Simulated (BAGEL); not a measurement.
**triplet BSiH3Cl2: levels of theory compared**

Aim: a comparison of 3 runs (UHF/3-21G, ROHF/6-31G*, ROHF/cc-pVDZ) of triplet BSiH3Cl2. 

The calculation is run with BAGEL 1.2.2.

27 further runs of the same task are left out: 2 that didn't finish, 25 set aside as unsound or not needed.

## (1) The structure to begin with

The species is BSiH3Cl2 (7 atoms), meant as a triplet with charge 0. As SMILES of the parent species, `[SiH3]B(Cl)Cl`. The shape is that of a GFN2-xTB optimisation. That shape belongs to the parent species and isn't relaxed for this state.

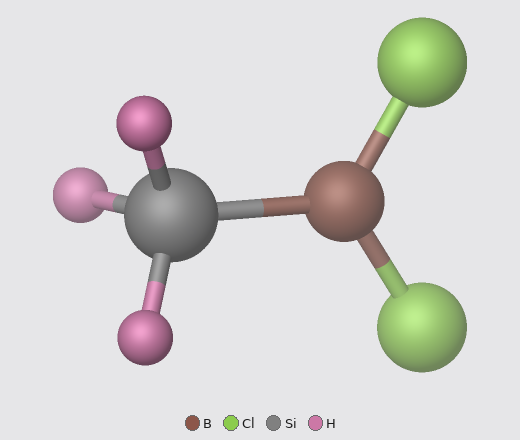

Viewed from a chosen angle; boron brown, chlorine green, silicon grey, hydrogen pink.

## (2) A single-point energy at UHF/3-21G (density fitting with qzvpp-jkfit) (run 1)

Input file calc.json:

```json
{ "bagel": [

{
  "title": "molecule",
  "basis": "3-21g",
  "df_basis": "qzvpp-jkfit",
  "angstrom": true,
  "geometry": [
    { "atom": "B", "xyz": [       0.554390,       0.967680,       0.012110 ] },
    { "atom": "Cl", "xyz": [       2.276820,       1.023870,       0.033760 ] },
    { "atom": "Cl", "xyz": [      -0.259470,       2.484680,      -0.035890 ] },
    { "atom": "Si", "xyz": [      -0.439010,      -0.762310,       0.007960 ] },
    { "atom": "H", "xyz": [      -1.760140,      -0.648710,       0.630900 ] },
    { "atom": "H", "xyz": [       0.287620,      -1.822410,       0.711320 ] },
    { "atom": "H", "xyz": [      -0.660210,      -1.242790,      -1.360160 ] }
  ]
},

{
  "title": "uhf",
  "charge": 0,
  "nopen": 2
},

{
  "title": "print",
  "file": "orbitals.molden",
  "orbitals": true
}

]}
```

Launch:

```
$ BAGEL_NUM_THREADS=1 BAGEL calc.json > calc.out
```

Output:

```text
* using 1 threads per process

  ===============================================================
  ===============================================================

  *** Geometry ***

  { "atom" : "B", "xyz" : [      1.047645,      1.828650,      0.022885 ] },
  { "atom" : "Cl", "xyz" : [      4.302566,      1.934834,      0.063797 ] },
  { "atom" : "Cl", "xyz" : [     -0.490327,      4.695365,     -0.067822 ] },
  { "atom" : "Si", "xyz" : [     -0.829609,     -1.440557,      0.015042 ] },
  { "atom" : "H", "xyz" : [     -3.326183,     -1.225884,      1.192228 ] },
  { "atom" : "H", "xyz" : [      0.543523,     -3.443856,      1.344200 ] },
  { "atom" : "H", "xyz" : [     -1.247616,     -2.348533,     -2.570330 ] },

  Number of auxiliary basis functions:      513

  Since a DF basis is specified, we compute 2- and 3-index integrals:
    o Being stored without compression. Storage requirement is 0.012 GB

  Number of basis functions:       54
  Number of electrons      :       56

    * METHOD: MOLECULE                             0.21

  *** Open-shell HF ***

  === Nuclear Repulsion ===
   232.7810375599

      * DIIS with orbital gradients will be used.

  === UHF iteration (3-21g) ===
      0      -1228.07889257          0.01899171           0.11
      1      -1228.13741681          0.00943333           0.11
      2      -1228.14718887          0.00359050           0.11
      3      -1228.14945827          0.00113015           0.11
      4      -1228.15007657          0.00027822           0.11
      5      -1228.15017257          0.00009488           0.11
      6      -1228.15018488          0.00005182           0.10
      7      -1228.15018819          0.00002348           0.10
      8      -1228.15018864          0.00000701           0.11
      9      -1228.15018876          0.00000238           0.11
     10      -1228.15018877          0.00000090           0.11
     11      -1228.15018877          0.00000038           0.11
     12      -1228.15018877          0.00000013           0.11
     13      -1228.15018877          0.00000008           0.11
     14      -1228.15018877          0.00000004           0.11
     15      -1228.15018877          0.00000001           0.11
     16      -1228.15018877          0.00000001           0.11
    * SCF iteration converged.

    * S^2 (UHF) is 2.0134

    * Permanent dipole moment:
           (    0.719327,     1.243673,    -0.022141) a.u.

    * METHOD: UHF                                  1.99

    * METHOD: PRINT                                0.01

  ===============================================================
```

It took 2.4 s on 1 thread of Arm Neoverse V1, shared host; peak memory 0.092 GiB.

## (3) The energy at ROHF/6-31G(d) (density fitting with qzvpp-jkfit, spherical functions) (run 2)

Changes to calc.json since step 2:

```diff
@@ -4,3 +4,3 @@
   "title": "molecule",
-  "basis": "3-21g",
+  "basis": "6-31gs.json",
   "df_basis": "qzvpp-jkfit",
@@ -19,4 +19,3 @@
 {
-  "title": "uhf",
-  "charge": 0,
+  "title": "rohf",
   "nopen": 2
```

The basis set 6-31G* is read from a file made from the Basis Set Exchange's data (not shown).

Launch:

```
$ BAGEL_NUM_THREADS=1 BAGEL calc.json > calc.out
```

Output:

```text
* using 1 threads per process

  ===============================================================
  ===============================================================

  *** Geometry ***

  { "atom" : "B", "xyz" : [      1.047645,      1.828650,      0.022885 ] },
  { "atom" : "Cl", "xyz" : [      4.302566,      1.934834,      0.063797 ] },
  { "atom" : "Cl", "xyz" : [     -0.490327,      4.695365,     -0.067822 ] },
  { "atom" : "Si", "xyz" : [     -0.829609,     -1.440557,      0.015042 ] },
  { "atom" : "H", "xyz" : [     -3.326183,     -1.225884,      1.192228 ] },
  { "atom" : "H", "xyz" : [      0.543523,     -3.443856,      1.344200 ] },
  { "atom" : "H", "xyz" : [     -1.247616,     -2.348533,     -2.570330 ] },

  Number of auxiliary basis functions:      513

  Since a DF basis is specified, we compute 2- and 3-index integrals:
    o Being stored without compression. Storage requirement is 0.022 GB

  Number of basis functions:       74
  Number of electrons      :       56

    * METHOD: MOLECULE                             0.28

  *** Open-shell HF ***

  === Nuclear Repulsion ===
   232.7810375599

      * DIIS with orbital gradients will be used.

  === ROHF iteration (6-31gs.json) ===
      0      -1234.13376718          0.01602000           0.16
      1      -1234.19391275          0.00659198           0.16
      2      -1234.20332314          0.00320845           0.16
      3      -1234.20606038          0.00152382           0.16
      4      -1234.20710124          0.00058224           0.16
      5      -1234.20749922          0.00028931           0.16
      6      -1234.20761723          0.00007561           0.16
      7      -1234.20769071          0.00002903           0.16
      8      -1234.20769960          0.00000629           0.16
      9      -1234.20770392          0.00000239           0.16
     10      -1234.20770419          0.00000086           0.16
     11      -1234.20770407          0.00000037           0.16
     12      -1234.20770400          0.00000015           0.16
     13      -1234.20770399          0.00000007           0.16
     14      -1234.20770399          0.00000003           0.16
     15      -1234.20770400          0.00000002           0.16
     16      -1234.20770400          0.00000001           0.16
    * SCF iteration converged.

    * S^2 (ROHF) is 2.0000

    * Permanent dipole moment:
           (    0.623971,     1.077684,    -0.023890) a.u.

    * METHOD: ROHF                                 2.92

    * METHOD: PRINT                                0.01

  ===============================================================
```

Run time: 3.6 s. Hardware: 1 thread of Arm Neoverse V1, shared host; peak memory 0.12 GiB.

## (4) A single-point energy at ROHF/cc-pVDZ (density fitting with qzvpp-jkfit) (run 3)

Input file job.json:

```json
{ "bagel": [

{
  "title": "molecule",
  "basis": "cc-pvdz.json",
  "df_basis": "qzvpp-jkfit",
  "angstrom": true,
  "geometry": [
    { "atom": "B", "xyz": [       0.554390,       0.967680,       0.012110 ] },
    { "atom": "Cl", "xyz": [       2.276820,       1.023870,       0.033760 ] },
    { "atom": "Cl", "xyz": [      -0.259470,       2.484680,      -0.035890 ] },
    { "atom": "Si", "xyz": [      -0.439010,      -0.762310,       0.007960 ] },
    { "atom": "H", "xyz": [      -1.760140,      -0.648710,       0.630900 ] },
    { "atom": "H", "xyz": [       0.287620,      -1.822410,       0.711320 ] },
    { "atom": "H", "xyz": [      -0.660210,      -1.242790,      -1.360160 ] }
  ]
},

{
  "title": "rohf",
  "nopen": 2
},

{
  "title": "print",
  "file": "orbitals.molden",
  "orbitals": true
}

]}
```

The basis set cc-pVDZ is read from a file made from the Basis Set Exchange's data (not shown).

Launch:

```
$ BAGEL_NUM_THREADS=1 BAGEL job.json > job.out
```

Output:

```text
* using 1 threads per process

  ===============================================================
  ===============================================================

  *** Geometry ***

  { "atom" : "B", "xyz" : [      1.047645,      1.828650,      0.022885 ] },
  { "atom" : "Cl", "xyz" : [      4.302566,      1.934834,      0.063797 ] },
  { "atom" : "Cl", "xyz" : [     -0.490327,      4.695365,     -0.067822 ] },
  { "atom" : "Si", "xyz" : [     -0.829609,     -1.440557,      0.015042 ] },
  { "atom" : "H", "xyz" : [     -3.326183,     -1.225884,      1.192228 ] },
  { "atom" : "H", "xyz" : [      0.543523,     -3.443856,      1.344200 ] },
  { "atom" : "H", "xyz" : [     -1.247616,     -2.348533,     -2.570330 ] },

  Number of auxiliary basis functions:      513

  Since a DF basis is specified, we compute 2- and 3-index integrals:
    o Being stored without compression. Storage requirement is 0.028 GB

  Number of basis functions:       83
  Number of electrons      :       56

    * METHOD: MOLECULE                             0.27

  *** Open-shell HF ***

  === Nuclear Repulsion ===
   232.7810375599

      * DIIS with orbital gradients will be used.

  === ROHF iteration (cc-pvdz.json) ===
      0      -1234.20001235          0.01279835           0.20
      1      -1234.26040826          0.00496264           0.20
      2      -1234.26943920          0.00221183           0.19
      3      -1234.27247364          0.00097500           0.19
      4      -1234.27337031          0.00047830           0.19
      5      -1234.27368738          0.00013668           0.19
      6      -1234.27384343          0.00005704           0.19
      7      -1234.27386647          0.00002552           0.20
      8      -1234.27387275          0.00000878           0.19
      9      -1234.27387558          0.00000297           0.19
     10      -1234.27387571          0.00000137           0.19
     11      -1234.27387550          0.00000053           0.19
     12      -1234.27387535          0.00000022           0.18
     13      -1234.27387535          0.00000010           0.19
     14      -1234.27387538          0.00000005           0.19
     15      -1234.27387539          0.00000002           0.19
     16      -1234.27387540          0.00000001           0.19
    * SCF iteration converged.

    * S^2 (ROHF) is 2.0000

    * Permanent dipole moment:
           (    0.545120,     0.941466,    -0.017968) a.u.

    * METHOD: ROHF                                 3.46

    * METHOD: PRINT                                0.02

  ===============================================================
```

Wall time 3.9 s (1 thread of Arm Neoverse V1, shared host); peak memory 0.13 GiB.

## (5) Overview of the runs

```
run                                                                level   energy (Eh)  dipole moment (D)   ⟨S²⟩  wall time
  1                         UHF/3-21G (density fitting with qzvpp-jkfit)  -1228.150189               3.65  2.013      2.4 s
  2  ROHF/6-31G* (density fitting with qzvpp-jkfit, spherical functions)  -1234.207704               3.17  2.000      3.6 s
  3                      ROHF/cc-pVDZ (density fitting with qzvpp-jkfit)  -1234.273875               2.77  2.000      3.9 s
```

## (6) Summary of results

| quantity | value |
| --- | --- |
| run 3: total energy | -1234.27388 Eh |
| run 3: dipole moment | 2.77 D |
| run 3: ⟨S²⟩ | 2.000 |

What this shows: The dipole moment (its size) runs from 2.77 D (ROHF/cc-pVDZ) to 3.65 D (UHF/3-21G). The two ends differ in method and basis. All runs together took 9.9 s, the longest 3.9 s.
